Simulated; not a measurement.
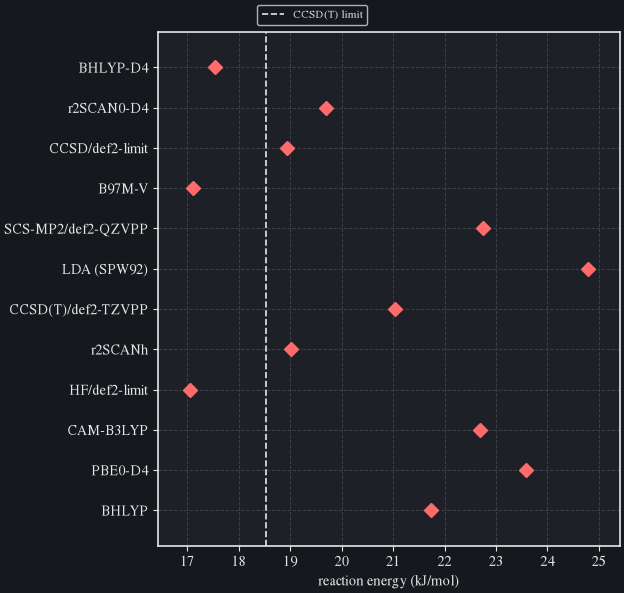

Electronic reaction energy of C₃H₆F₃N (CNCC(F)(F)F) + InHOF₂ ([OH][In]([F])[F]) → C₂H₂F₅InO ([F][In]([F])[O]CC(F)(F)F) + CH₅N (CN) (SMILES in brackets) at several levels (functionals in def2-TZVPP unless a basis is named), isolated molecules at PBE0-D4 triple-zeta geometries, minima by their frequencies, no zero-point or thermal terms. The line is frozen-core CCSD(T) at the basis limit (MP2 extrapolated from triple and quadruple zeta, plus CCSD(T) less MP2 in a smaller set). No dispersion term is added to r2SCANh, CAM-B3LYP and BHLYP. The distance of SCS-MP2/def2-QZVPP and CCSD(T)/def2-TZVPP to the limit includes basis error. Core potentials past Kr.

### Which level comes closest to the line (CCSD(T) limit), and which misses most?

Closest CCSD/def2-limit (18.9 kJ/mol), against 18.5 kJ/mol; farthest LDA (SPW92) (24.8 kJ/mol).

### Give the values.

| level | kJ/mol | less CCSD(T) limit |
| --- | --- | --- |
| BHLYP-D4 | 17.5 | −1.0 |
| r2SCAN0-D4 | 19.7 | 1.2 |
| CCSD/def2-limit | 18.9 | 0.4 |
| B97M-V | 17.1 | −1.4 |
| SCS-MP2/def2-QZVPP | 22.7 | 4.2 |
| LDA (SPW92) | 24.8 | 6.3 |
| CCSD(T)/def2-TZVPP | 21.0 | 2.5 |
| r2SCANh | 19.0 | 0.5 |
| HF/def2-limit | 17.0 | −1.5 |
| CAM-B3LYP | 22.7 | 4.2 |
| PBE0-D4 | 23.6 | 5.0 |
| BHLYP | 21.7 | 3.2 |
| CCSD(T) limit | 18.5 | 0.0 |

Caveats: outer-core shells are correlated without core-valence functions, which makes the correlated values less sure; spin-orbit coupling is left out, and with In it can shift these values; one conformer of each flexible molecule.
